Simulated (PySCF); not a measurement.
## Electronic structure of C3H11N3OSi3 in real space

```yaml
atoms:
  - { symbol: C, position_ang: [-3.9800, 0.2649, 0.2279] }
  - { symbol: C, position_ang: [-2.8230, 0.1921, -0.0756] }
  - { symbol: C, position_ang: [-1.4084, 0.0964, -0.3513] }
  - { symbol: N, position_ang: [-0.8540, -1.0839, 0.3021] }
  - { symbol: Si, position_ang: [0.6778, -1.7153, -0.1356] }
  - { symbol: O, position_ang: [0.9684, -3.0593, 0.7426] }
  - { symbol: N, position_ang: [2.0485, -0.7382, 0.2732] }
  - { symbol: Si, position_ang: [2.4946, 0.8332, -0.2588] }
  - { symbol: N, position_ang: [1.0554, 1.7633, -0.5495] }
  - { symbol: Si, position_ang: [-0.5211, 1.7294, 0.1568] }
  - { symbol: H, position_ang: [-5.0014, 0.3328, 0.4576] }
  - { symbol: H, position_ang: [-1.2753, -0.0516, -1.4288] }
  - { symbol: H, position_ang: [-1.1019, -1.1012, 1.2817] }
  - { symbol: H, position_ang: [0.6059, -2.0061, -1.5677] }
  - { symbol: H, position_ang: [0.3011, -3.7374, 0.7591] }
  - { symbol: H, position_ang: [2.7779, -1.2450, 0.7460] }
  - { symbol: H, position_ang: [3.2092, 0.8439, -1.5451] }
  - { symbol: H, position_ang: [3.3140, 1.4194, 0.8116] }
  - { symbol: H, position_ang: [1.2543, 2.6150, -1.0481] }
  - { symbol: H, position_ang: [-0.5023, 1.8007, 1.6231] }
  - { symbol: H, position_ang: [-1.2487, 2.8638, -0.4216] }
```

Geometry: GFN2-xTB.

These are results of PBE0/pcSseg-1, SCF density, gas phase, non-relativistic (PySCF 2.14.0), not measurements.

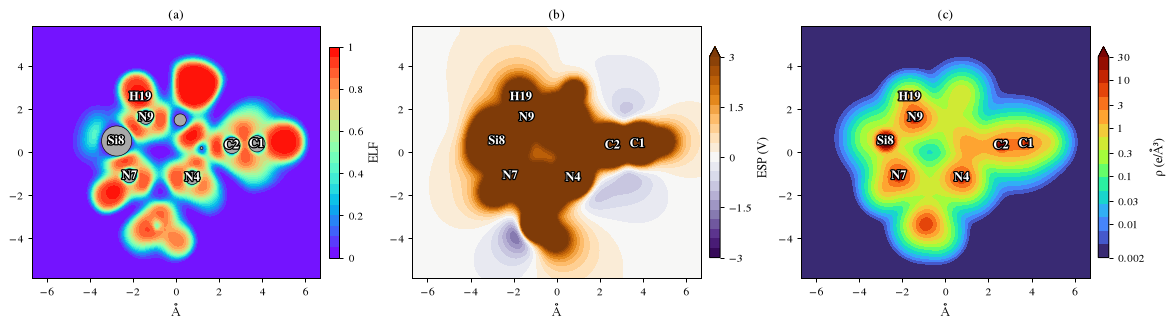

Figure 1. (a) ELF; (b) molecular electrostatic potential; (c) electron density on the plane of atoms N7, Si8 and N9. Grey discs cover the atomic cores in the ELF map.

Interpret the plot.

Answer.
- The section cuts through C, N, Si and H sites.
- C–C (1.20 Å): ρ is about 2.7 e/Å³ halfway; the ELF peaks at about 0.85 between the atoms (a short, multiple covalent bond).
- Si–N (1.72 Å): ρ at the midpoint is about 1.1 e/Å³; the ELF peaks at about 0.90 between the atoms, as expected for a polar covalent bond.
- N–H (1.01 Å): the density is about 2.8 e/Å³ at the midpoint; the ELF climbs to about 1 towards the hydrogen, as it does in any bond to H (an ordinary covalent bond to hydrogen).
- The ELF also peaks beside O6, away from the bonds: lone-pair regions.
- In this plane, outside the dense part of the molecule, the potential is most negative (−1.8 V) near O6, which lies off the plane.

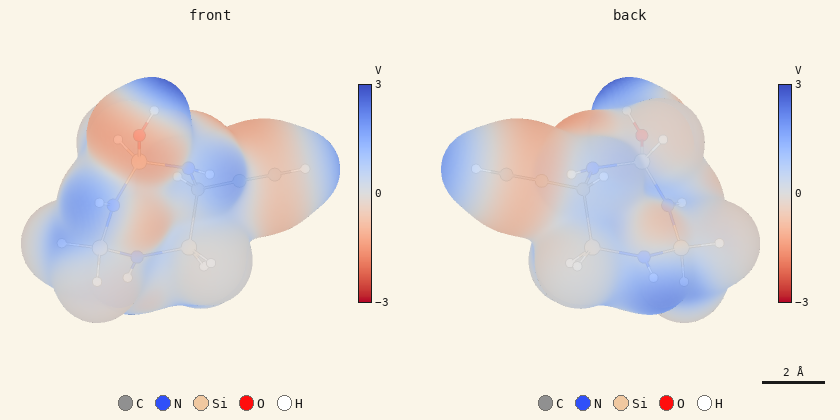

Figure 2. The molecular electrostatic potential painted on the density surface at 0.002 e/bohr³, seen from the front and from behind; red is negative and blue positive.

Describe the electrostatic potential map.

Answer. The most negative region (about −1.2 V, or −28 kcal/mol for a unit charge) lies over N4 and O6, the most positive (about +2.4 V, or +55 kcal/mol for a unit charge) over H15.

How polar is the molecule by this calculation?

Answer. Its dipole moment is 0.31 D.

Run time: the PBE0/pcSseg-1 NMR shielding run behind this (21 atoms in its input) needed 87 s on one thread of Arm Neoverse V1, with a peak memory of 1.2 GiB. The host was shared with other jobs, which can slow a run.
